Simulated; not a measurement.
```xyz
4

C     0.0000    0.0000   -0.8014
C     0.0000    0.0000    0.5430
N     0.0000    0.0000   -1.9816
Si    0.0000    0.0000    2.2401
```

Geometry: PBE0-D3(BJ)/pcseg-1.

These are results of an electronic-structure code, isolated molecule in a Gaussian basis; Kohn-Sham density functional theory, functional PBE0, not measurements.

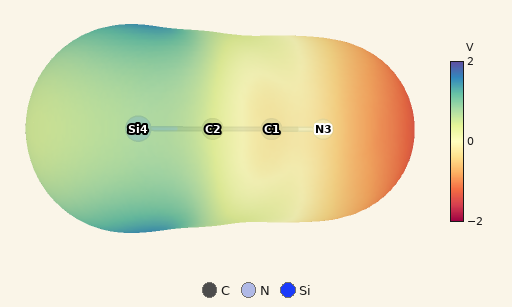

C$_{2}$NSi (SMILES N#CC#[Si]) (doublet). The molecular electrostatic potential painted on the density surface at 0.001 e/bohr³, seen at a tilt; red is negative and blue positive.

Q: Describe the electrostatic potential map.

A: The most negative region (about −1.5 V, or −35 kcal/mol for a unit charge) lies over N3, the most positive (about +1.5 V, or +35 kcal/mol for a unit charge) over Si4. N3 is a likely acceptor of a hydrogen bond.

Q: What dipole moment does the calculation give?

A: Its dipole moment is 3.99 D.

Run time: the run behind this (4 atoms in its input) needed 12 s of wall time on one thread of Intel Xeon 6975P-C (Granite Rapids). The host was shared, so the time is rough. The program was a development build.
